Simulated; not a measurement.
# The Ti2NCl2 MXene monolayer under a gate

Wanted: Fermi level and gate voltage of the Ti2NCl2 MXene monolayer as it is charged.

Method: plane-wave DFT, PBE-D3(BJ), built-in PAW.

### Step 1. Starting point

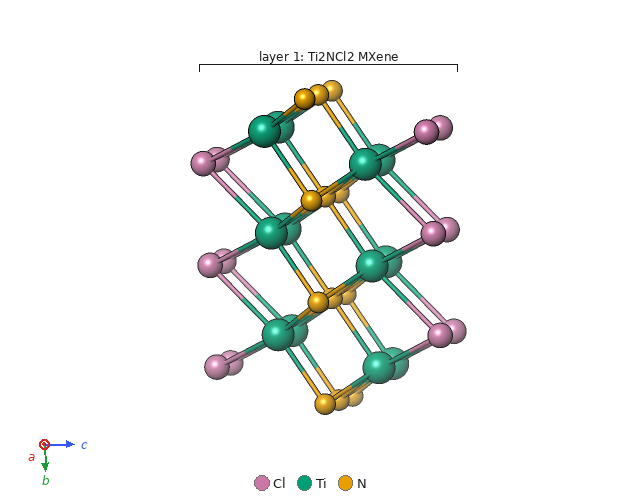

The starting structure, seen from the side, with the c axis across the page (chlorine pink, titanium teal, nitrogen orange). 2×3×1 cells are drawn. Some periodic images of atoms are drawn too.

The cell holds 5 atoms: 2 Cl, 2 Ti and 1 N. Cell: a = 3.029 Å, b = 3.029 Å, c = 42.751 Å, α = 90.0°, β = 90.0°, γ = 120.0°. Vacuum lies along c.

### Step 2. Relaxation

The starting cell is a guess, so the in-plane lattice and the atoms are relaxed first, with the slab cut off from its images along the normal.

Contents of input.yaml:

```yaml
crystal:
  lattice:
    - [3.02874, 0.0, 0.0]
    - [-1.51437, 2.6229657815, 0.0]
    - [0.0, 0.0, 42.7506662338]
  atoms:
    - { symbol: Cl, position: [0.3333333333, 0.6666666667, 0.4315722216] }
    - { symbol: Ti, position: [0.6666666667, 0.3333333333, 0.4720458132], spin: 1.0 }
    - { symbol: "N", position: [0.0, 0.0, 0.5] }
    - { symbol: Ti, position: [0.3333333333, 0.6666666667, 0.5279541868], spin: 1.0 }
    - { symbol: Cl, position: [0.6666666667, 0.3333333333, 0.5684277784] }
  periodic: [true, true, false]
magnetization:
  spin_polarized: true
kpoints:
  mp_grid: { grid: [12, 12, 1] }
hamiltonian:
  xc: pbe
  dispersion: d3bj
scf:
  occupations: { method: fermi_dirac, width: 0.05 }
  convergence: { dr2_threshold: 1.0e-09 }
relax:
  f_tol: 0.004
  max_steps: 90
  cell: {}
output:
  write_potential: true
  write_density: true
  volumetric_format: npy
```

Run with:

```sh
dft run input.yaml --threads 4 --pin off --max-ram 12288MiB --backend cpu --events-out ev --progress --plain --runs-dir out
```

Numbers of over 12 decimals in the logs are rounded to 6 here.

The log of the run:

```text
Warning: relax.cell: scf.convergence.dr2_threshold = 1e-9 eV is looser than the 1.9901002862e-10 eV advised for a relaxation that steers and ends on the stress (1e-10 eV for each atom of the cell: 5, times the square of relax.cell.stress_2d_tol = 0.05 N/m over 15.9 Å (the atoms' height at the walk's start and 5 Å past either face), 3.154e-2 GPa, over a crystal's default 0.05). What an SCF threshold leaves in a stress goes as its square root, and in the free energy as the threshold itself, and one threshold admits the most on a small cell: [figures from the program's tests cut] Set scf.convergence.dr2_threshold to 1.9901002862e-10 eV or tighter. [rest of the remark cut]
Engine: dft, aarch64-unknown-linux-gnu
Pseudopotentials: kind: paw
Pseudopotential: Cl, paw, valence charge 7, recommended cutoff 420 eV (normal), Cl.paw
Pseudopotential: Ti, paw, valence charge 12, recommended cutoff 420 eV (normal), Ti.paw
Pseudopotential: N, paw, valence charge 5, recommended cutoff 420 eV (normal), N.paw
Functional definition: PBE
  parameter kappa = 0.804
  parameter beta = 0.066725
  exchange = pbe_x(kappa = kappa, mu = beta*pi^2/3)
  correlation = pbe_c(beta = beta)
Crystal: 5 atoms, lattice volume = 339.623 Å³
Basis set: ecut = 420 eV, 6539 PW (Γ), exchange–correlation on 48×48×576 points (8 copies of the dense FFT grid, shifted against one another)
Bands: 28, of which v1, the nominal top of the filled ones, is band 22 counted from 1 (21 counted from 0)
Symmetry: 12 space group operations
Space group: P-3m1 (ITA 164), of the structure as read, at distance tolerance 7.0e-5 Å
Magnetic group: BNS 164.85 (UNI 1315), of the structure as read, at distance tolerance 7.0e-5 Å
k-points: 19 of 144
Non-local potential: Cl, projectors of the file, l = 0: 2, l = 1: 2, l = 2: 2
Non-local potential: Ti, projectors of the file, l = 0: 3, l = 1: 2, l = 2: 3, l = 3: 1
Non-local potential: N, projectors of the file, l = 0: 2, l = 1: 2, l = 2: 1
PAW form: soft (Blöchl's): semilocal exchange-correlation on the pseudo side does not see the compensation charge
PAW one-centre angular grid: Cl, 110 points (default); XC on 64 Gauss nodes
PAW one-centre angular grid: Ti, 590 points (default); XC on 64 Gauss nodes
PAW one-centre angular grid: N, 110 points (default); XC on 64 Gauss nodes
Initial density: superposition of atomic densities (neutral atoms: chi_scale 0, normalization atom)
Starting moments: Σ|m| = 2 μB on 2 of 5 sites
Initial wavefunctions: pseudopotential atomic-orbital guess
Functional: x = pbe(κ = 0.804, μ = 0.219515), c = pbe(β = 0.066725)
SCF iter   1: F=—  HF=-7555.189686 eV  |F-HF|=—  |Δ(HF+E_count)|=         —  Δρ=2.93e-2 (↑2.93e-2 ↓2.37e-2)  dr2=1.75e1  dr2_m=2.79e-1  M=0.966 μB ∫|m|=1.098 μB  β_m=0.30  ethr=3.10e-3  ⟨swp⟩=15.5  Hψ=7898  notcnv=0
Mixer restart at iter 1: flushing history
preconditioner: auto → LDOS  [metal: Δε(μ)=0.032 eV  Ē_g=10.052 eV  σ=0.050 eV  W_gap=0.16  n_scr=26 (ndim 8)  ℏωp=10.5 eV  f_vac=0.776  D(μ)=1.99/eV (n_scr^D=14)]
spin=Collinear: LDOS preconditioning applied to the charge; magnetization (m = ρ↑ − ρ↓) channel mixes plain (no charge-response kernel on spin).
SCF iter   2: F=—  HF=-7552.969529 eV  |F-HF|=—  |Δ(HF+E_count)|=    2.22e0  Δρ=2.05e-2 (↑2.05e-2 ↓1.60e-2)  dr2=7.24e0  dr2_m=1.78e-1  M=0.835 μB ∫|m|=0.961 μB  β_m=0.55  ethr=3.10e-3  ⟨swp⟩=3.0  Hψ=2358  notcnv=0  defer=21
SCF iter   3: F=—  HF=-7551.491389 eV  |F-HF|=—  |Δ(HF+E_count)|=    1.48e0  Δρ=5.13e-3 (↑4.38e-3 ↓5.13e-3)  dr2=6.06e-2  dr2_m=5.07e-2  M=0.402 μB ∫|m|=0.543 μB  β_m=0.55  ethr=3.10e-3  ⟨swp⟩=4.2  Hψ=2858  notcnv=0  defer=19
SCF iter   4: F=—  HF=-7551.625454 eV  |F-HF|=—  |Δ(HF+E_count)|=         —  Δρ=4.86e-3 (↑4.86e-3 ↓4.53e-3)  dr2=6.32e-3  dr2_m=6.61e-2  M=0.107 μB ∫|m|=0.192 μB  β_m=0.55  ethr=1.41e-4  ⟨swp⟩=3.9  Hψ=2847  notcnv=0  defer=12
SCF iter   5: F=—  HF=-7551.624061 eV  |F-HF|=—  |Δ(HF+E_count)|=   1.39e-3  Δρ=2.65e-3 (↑2.65e-3 ↓2.20e-3)  dr2=2.70e-3  dr2_m=1.77e-2  M=0.066 μB ∫|m|=0.119 μB  β_m=0.77  ethr=1.47e-5  ⟨swp⟩=3.3  Hψ=2472  notcnv=0  defer=12
SCF iter   6: F=—  HF=-7551.625656 eV  |F-HF|=—  |Δ(HF+E_count)|=   1.60e-3  Δρ=5.43e-4 (↑1.81e-4 ↓5.43e-4)  dr2=1.68e-3  dr2_m=1.87e-4  M=0.009 μB ∫|m|=0.021 μB  β_m=0.71  ethr=6.29e-6  ⟨swp⟩=3.1  Hψ=2618  notcnv=0  defer=12
SCF iter   7: F=—  HF=-7551.625304 eV  |F-HF|=—  |Δ(HF+E_count)|=   3.52e-4  Δρ=1.62e-4 (↑1.17e-4 ↓1.62e-4)  dr2=4.68e-5  dr2_m=5.54e-5  M=0.005 μB ∫|m|=0.011 μB  β_m=0.79  ethr=3.90e-6  ⟨swp⟩=3.4  Hψ=2382  notcnv=0  defer=12
SCF iter   8: F=—  HF=-7551.625363 eV  |F-HF|=—  |Δ(HF+E_count)|=   5.85e-5  Δρ=4.53e-5 (↑4.53e-5 ↓2.29e-5)  dr2=4.25e-6  dr2_m=3.11e-6  M=0.001 μB ∫|m|=0.002 μB  β_m=0.82  ethr=1.09e-7  ⟨swp⟩=3.7  Hψ=2500  notcnv=0  defer=12
SCF iter   9: F=—  HF=-7551.625368 eV  |F-HF|=—  |Δ(HF+E_count)|=   4.62e-6  Δρ=1.47e-5 (↑8.69e-6 ↓1.47e-5)  dr2=1.26e-6  dr2_m=2.06e-7  M=-0.000 μB ∫|m|=0.000 μB  β_m=0.76  ethr=9.87e-9  ⟨swp⟩=3.1  Hψ=2262  notcnv=0  defer=12
SCF iter  10: F=—  HF=-7551.625367 eV  |F-HF|=—  |Δ(HF+E_count)|=   1.78e-7  Δρ=3.84e-6 (↑2.19e-6 ↓3.84e-6)  dr2=1.06e-7  dr2_m=9.68e-9  M=-0.000 μB ∫|m|=0.000 μB  β_m=0.70  ethr=2.94e-9  ⟨swp⟩=3.5  Hψ=2224  notcnv=0  defer=12
SCF iter  11: F=—  HF=-7551.625368 eV  |F-HF|=—  |Δ(HF+E_count)|=   1.21e-7  Δρ=7.90e-7 (↑7.90e-7 ↓6.80e-7)  dr2=2.58e-9  dr2_m=6.10e-10  M=0.000 μB ∫|m|=0.000 μB  β_m=0.79  ethr=2.47e-10  ⟨swp⟩=3.2  Hψ=2249  notcnv=0  defer=12
SCF iter  12: F=—  HF=-7551.625368 eV  |F-HF|=—  |Δ(HF+E_count)|=   1.37e-7  Δρ=2.98e-7 (↑1.49e-7 ↓2.98e-7)  dr2=2.28e-10  dr2_m=8.10e-11  M=-0.000 μB ∫|m|=0.000 μB  β_m=0.83  ethr=5.99e-12  ⟨swp⟩=3.7  Hψ=2626  notcnv=0  defer=12
SCF iter  13: F=-7551.625368 eV  HF=-7551.625368 eV  |F-HF|=6.55e-10  |Δ(HF+E_count)|=   1.20e-8  Δρ=6.53e-8 (↑4.05e-8 ↓6.53e-8)  dr2=1.01e-11  dr2_m=5.22e-12  M=-0.000 μB ∫|m|=0.000 μB  ethr=1.00e-12  ⟨swp⟩=7.8  Hψ=7707  notcnv=0
WARN: the starting moments were not kept: the SCF closed with an absolute magnetisation of 3.2e-6 μB, where they sum to 2 μB in size (2 sites). That is at most 0.1 of that sum. Measured as dr2_m measures the in/out step, that magnetisation stands 1.3e-12 eV from none, at or under the dr2_threshold of 1.0e-9 eV: it is no larger than a step whose dr2_m would equal this threshold. The system may hold no moment; this SCF [...]
SCF 1 converged in 13 iterations: F = -7551.625368 eV  dr2 = 1.01e-11
  greatest PAW one-centre occupation: 0.999 electrons in one spin orbital (limit 2), on the Ti atom at site 3 (counted from 0), in its partial waves of l = 0
[...]
relax step   6: F+E_penalty+E_count = -7552.15697421 eV  Δ(F+E_penalty+E_count) = +4.433e-7 eV  max|allowed force component| = 2.014e-4 eV/Å  Δτ_max = 0.0003 Å  P = -0.001 N/m  Ω = 378.409 Å³  energy of the carried Pulay correction = -6.652e-3 eV  fix = [c, alpha, beta]  reactions: c -0.000 N/m  (5 SCF iters, accepted)
[...]
relax step   7: F+E_penalty+E_count = -7552.16996004 eV  Δ(F+E_penalty+E_count) = -1.299e-2 eV  max|allowed force component| = 4.686e-4 eV/Å  Δτ_max = 0.0000 Å  P = +0.272 N/m  Ω = 378.409 Å³  fix = [c, alpha, beta]  reactions: c +0.000 N/m  stress off target by 2.72e-1 N/m on what of the cell is left free  SCF on the basis re-selected at this cell (its energy is not comparable with the rows above)  (7 SCF iters)
[...]
relax step   8: F+E_penalty+E_count = -7552.17001223 eV  Δ(F+E_penalty+E_count) = -5.219e-5 eV  max|allowed force component| = 1.881e-3 eV/Å  Δτ_max = 0.0017 Å  P = +0.055 N/m  Ω = 379.113 Å³  energy of the carried Pulay correction = -1.156e-4 eV  fix = [c, alpha, beta]  reactions: c +0.000 N/m  (8 SCF iters, accepted)
[...]
relax step   9: F+E_penalty+E_count = -7552.16999148 eV  Δ(F+E_penalty+E_count) = +2.075e-5 eV  max|allowed force component| = 3.733e-5 eV/Å  Δτ_max = 0.0004 Å  P = +0.002 N/m  Ω = 379.279 Å³  energy of the carried Pulay correction = -1.432e-4 eV  fix = [c, alpha, beta]  reactions: c +0.000 N/m  (6 SCF iters, accepted)
iter 1 solved again at ethr=9.83e-8 eV; its pass at ethr=3.10e-3 eV (dr2=4.23e-5 eV) is discarded
SCF iter   1: F=—  HF=-7552.169756 eV  |F-HF|=—  |Δ(HF+E_count)|=         —  Δρ=9.48e-6 (↑9.47e-6 ↓9.48e-6)  dr2=3.59e-8  dr2_m=3.65e-11  M=-0.000 μB ∫|m|=0.000 μB  β_m=0.65  ethr=9.83e-8  ⟨swp⟩=7.3  Hψ=13450  notcnv=0
preconditioner: auto → LDOS  [metal: Δε(μ)=0.026 eV  Ē_g=9.040 eV  σ=0.050 eV  W_gap=0.13  n_scr=22 (ndim 8)  ℏωp=9.9 eV  f_vac=0.791  D(μ)=2.23/eV (n_scr^D=14)]
spin=Collinear: LDOS preconditioning applied to the charge; magnetization (m = ρ↑ − ρ↓) channel mixes plain (no charge-response kernel on spin).
SCF iter   2: F=—  HF=-7552.170043 eV  |F-HF|=—  |Δ(HF+E_count)|=   2.87e-4  Δρ=3.35e-6 (↑3.35e-6 ↓3.34e-6)  dr2=8.56e-9  dr2_m=1.45e-11  M=-0.000 μB ∫|m|=0.000 μB  β_m=0.57  ethr=8.34e-11  ⟨swp⟩=5.2  Hψ=3476  notcnv=0
SCF iter   3: F=—  HF=-7552.170105 eV  |F-HF|=—  |Δ(HF+E_count)|=   6.22e-5  Δρ=1.48e-6 (↑1.48e-6 ↓1.48e-6)  dr2=9.57e-10  dr2_m=6.60e-12  M=-0.000 μB ∫|m|=0.000 μB  β_m=0.65  ethr=1.99e-11  ⟨swp⟩=3.5  Hψ=1991  notcnv=0
SCF iter   4: F=-7552.170135 eV  HF=-7552.170135 eV  |F-HF|=1.11e-7  |Δ(HF+E_count)|=   3.05e-5  Δρ=4.43e-8 (↑4.43e-8 ↓3.98e-8)  dr2=1.50e-11  dr2_m=8.24e-13  M=-0.000 μB ∫|m|=0.000 μB  ethr=2.22e-12  ⟨swp⟩=12.1  Hψ=9057  notcnv=0
the starting moments were not kept: the SCF closed with an absolute magnetisation of 2.5e-6 μB, where they sum to 2 μB in size (2 sites). That is at most 0.1 of that sum. Measured as dr2_m measures the in/out step, that magnetisation stands 1.2e-12 eV from none, at or under the dr2_threshold of 1.0e-9 eV: it is no larger than a step whose dr2_m would equal this threshold.
SCF 10 converged in 4 iterations: F = -7552.170135 eV  dr2 = 1.50e-11
relax step  10: F+E_penalty+E_count = -7552.17013541 eV  Δ(F+E_penalty+E_count) = -1.439e-4 eV  max|allowed force component| = 4.959e-5 eV/Å  Δτ_max = 0.0000 Å  P = +0.001 N/m  Ω = 379.279 Å³  fix = [c, alpha, beta]  reactions: c +0.000 N/m  stress off target by 1.45e-3 N/m on what of the cell is left free  SCF on the basis re-selected at this cell (its energy is not comparable with the rows above)  (4 SCF iters)
basis re-selected at this cell: Δ(F+E_penalty+E_count) = -1.439e-4 eV, ΔP = -0.000 N/m vs the last step (what re-selecting the basis moved, of the pressure what is left beyond the Pulay correction that the steps carried, after the strain that the cell walked since its last selection, with what the two solves' SCF thresholds leave and, on support functions, any second-order correction that the steps lacked; it is no m [...]
WARN: The input density's exchange-correlation potential varies sharply where the density is thin. Do not read a vacuum level from v_tot or v_xc, or from such a field of the output density. On a cell that repeats whose density bears no net charge and no dipole along the vacuum's axis use v_es (v_loc + v_h of the components); under efield.dipole_correction with no amplitude use v_es + v_field, which holds any external [...]
SCF converged after 4 iterations
Magnetization: -0.0000 μB (21.5000 up, 21.5000 down)
Absolute magnetization: 0.0000 μB (∫|ρ↑−ρ↓|, with the PAW one-centre terms)
Spin contamination: 0.0000 ħ² per cell (⟨S²⟩ above its minimum at these occupations)
Per-site moments (μB) at R_I (Å): [(-2.1650358834511044e-8, 1.029912), (-6.85221341651545e-7, 0.869964), (3.159718766345435e-7, 0.869964), (-6.852213417387525e-7, 0.869964), (-2.1650358863686208e-8, 1.029912)]
Free energy (F): -7552.170135 eV
Harris-Foulkes:  -7552.170135 eV  (|F-HF|=1.11e-7)
Internal energy: -7552.153076 eV  (E = F + TS)
E sigma→0 (E₀):  -7552.161606 eV
Entropy (-TS):   -0.017060 eV (-3.412 meV/atom)
Fermi energy:    -4.263459 eV
--- Per-component energies (eV) ---
  E_band       = -1019.545042
  E_kinetic    = 1005.398518
  E_local      = -165263.542033  (includes V_loc(G=0)·N_el)
  E_nonlocal   = 117.668420
  E_hartree    = 82022.459277
  E_xc         = -473.174446
  E_vxc        = -569.799264  (∫ρ·V_xc dr)
  E_paw        = -3540.872927  (= ΣΔE_a)
  E_vpaw       = -354.190375  (= ΣTr[D̂ρ^β])
  E_aug_tail   = 0.000469  (compensation charges beyond the density's cutoff)
  E_ewald      = 78581.499978
  E_disp       = -1.590331  (pairwise vdW)
  E_smearing   = -0.017060  (= −TS)
  E_closure    = -0.000000  (closes the sum)
  Σ components = -7552.170135   (vs F -7552.170135, Δ=0.00e0)
--- Forces (eV/Å), atoms counted from 1 ---
  atom   1  Cl     0.00000000    -0.00000000     0.00004959
  atom   2  Ti     0.00000000     0.00000000     0.00000700
  atom   3  N      0.00000000    -0.00000000     0.00000000
  atom   4  Ti    -0.00000000    -0.00000000    -0.00000700
  atom   5  Cl    -0.00000000     0.00000000    -0.00004959
  max |Σ_I F_I| component: 6.94e-18 eV/Å
--- 2D stress c σ (N/m, compression-positive) ---
        0.001455       0.000000      -0.000000
        0.000000       0.001455       0.000000
       -0.000000       0.000000       0.000000
  P = ½ c Tr σ = 0.0015 N/m
--- Band table (eV; the first three rows and the last of 38) ---
  k-point 0 ↑: bands = [... 18 lower, -7.2003, -7.2003, -5.0182, -5.0182, -3.8624, -3.0596, -2.8956, -2.8956, ... 2 higher]
  k-point 1 ↑: bands = [... 18 lower, -7.6389, -7.3424, -5.0997, -4.8808, -3.8605, -3.2051, -2.8787, -2.7512, ... 2 higher]
  k-point 2 ↑: bands = [... 18 lower, -7.9778, -7.6440, -5.4058, -4.5542, -3.8557, -3.2819, -2.8364, -2.7173, ... 2 higher]
  k-point 18 ↓: bands = [... 18 lower, -9.5358, -8.8201, -4.3263, -4.3263, -4.2801, -2.4509, -2.4509, -2.4092, ... 2 higher]
  the weakly bound empty levels are not read free of the cell's end (no_gap_told)
--- Relaxed structure (8 steps of the walk, 8 accepted, 2 SCFs on fresh bases) ---
  F+E_penalty+E_count = -7552.17013541 eV   max|allowed force component| = 4.959e-5 eV/Å   (the final SCF, on the basis selected at the relaxed cell)
  cell:  # Å, volume = 379.2793 Å³
    - [3.200684, 0, 0]
    - [-1.600342, 2.771874, 0]
    - [0, 0, 42.7506662338]
  atoms:
    - { symbol: Cl, position: [0.333333, 0.666667, 0.436951] }
    - { symbol: Ti, position: [0.666667, 0.333333, 0.476225] }
    - { symbol: N, position: [0, 0, 0.5] }
    - { symbol: Ti, position: [0.333333, 0.666667, 0.523775] }
    - { symbol: Cl, position: [0.666667, 0.333333, 0.563049] }
```

Run time: 78 s. Hardware: 4 threads of Arm Neoverse V1, shared host; peak memory 0.95 GiB; 5 min of CPU time.

Step by step:

| step | energy less that of the first step (eV) | largest force component (eV/Å) | volume (Å³) |
| --- | --- | --- | --- |
| 1 | 0.0000 | 1.7060 | 339.62 |
| 2 | -0.4991 | 0.3125 | 367.33 |
| 3 | -0.5268 | 0.2731 | 379.31 |
| 4 | -0.5314 | 0.0305 | 378.43 |
| 5 | -0.5316 | 0.0062 | 378.39 |
| 6 | -0.5316 | 0.0002 | 378.41 |
| 7* | -0.5446 | 0.0005 | 378.41 |
| 8 | -0.5446 | 0.0019 | 379.11 |
| 9 | -0.5446 | 0.0000 | 379.28 |
| 10* | -0.5448 | 0.0001 | 379.28 |

Relaxation steps marked * repeat the geometry before them on a plane-wave basis chosen anew for their cell, so energy and pressure can jump there.

The run keeps the 12 symmetry operations that it works with, so distortions that break them were not tested.

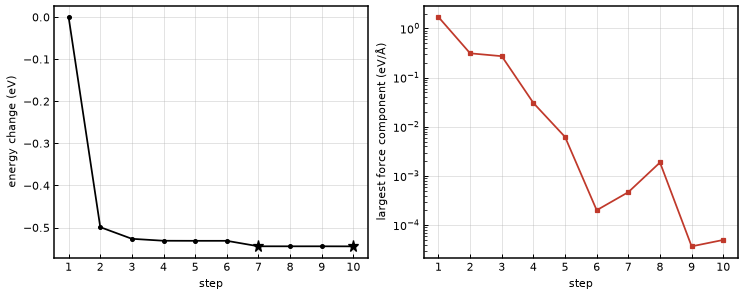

Energy and largest force along the relaxation. Stars mark steps on a basis chosen anew.

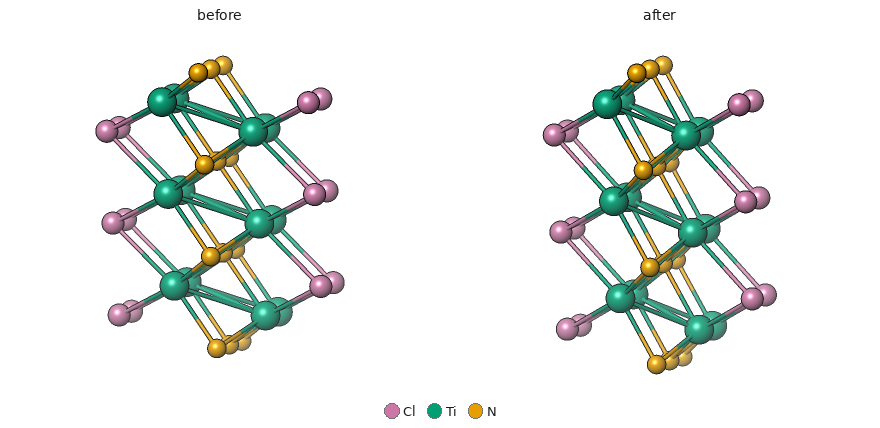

The structure before and after the relaxation, drawn at the same scale.

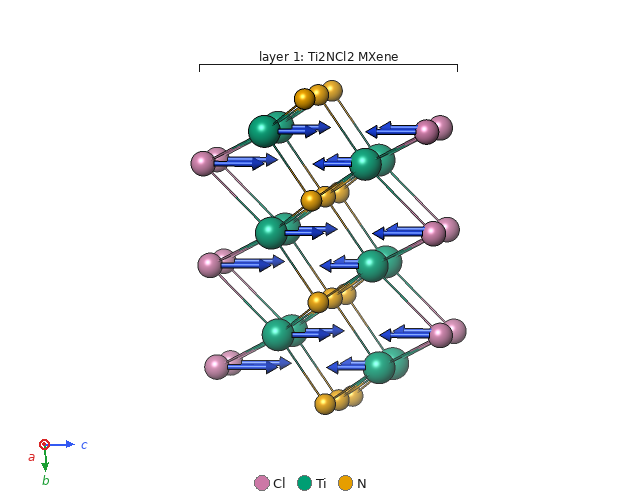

Displacements in the relaxation, exaggerated, measured against the changing cell; the longest in the cell stands for 0.23 Å. 2×3×1 cells are drawn. Some periodic images of atoms are drawn too.

| cell as run | before | after | change |
| --- | --- | --- | --- |
| a (Å) | 3.029 | 3.201 | +5.7 % |
| b (Å) | 3.029 | 3.201 | +5.7 % |

The atoms that moved most (Å, along periodic axes as changes of fractional coordinates times the final cell, across vacuum about the mean position):

| atom | dx | dy | dz | length |
| --- | --- | --- | --- | --- |
| Cl1 | 0.000 | 0.000 | 0.230 | 0.230 |
| Cl5 | 0.000 | 0.000 | -0.230 | 0.230 |
| Ti2 | 0.000 | 0.000 | 0.179 | 0.179 |
| Ti4 | 0.000 | 0.000 | -0.179 | 0.179 |

The relaxed structure:

```xyz
5
Lattice="3.2007 0.0000 0.0000 -1.6003 2.7719 0.0000 0.0000 0.0000 42.7507" Properties=species:S:1:pos:R:3
Cl    0.0000    1.8479   18.6799
Ti    1.6003    0.9240   20.3589
N     0.0000    0.0000   21.3753
Ti    0.0000    1.8479   22.3917
Cl    1.6003    0.9240   24.0707
```

This step gave:

| Quantity | Value |
| --- | --- |
| energy at zero smearing | -7552.1616 eV |

The lattice constant a goes from 3.029 to 3.201 Å.

(Continued in part 2 of 3.)

[Logs are printed without paths, hosts, clocks, repeated set-up lines and the standing remarks that a program may print on its own settings, such as how far it seeks lower states.]

[Hosts, paths, dates, database ids (printed as entryN), source tags and the programs' standing remarks are cut or masked in the printed files.]

[Maps of the electrostatic potential energy from the program leave out the sawtooth potential of an applied field or a dipole correction, so their vacuum need not be flat; planar profiles and work functions include it.]
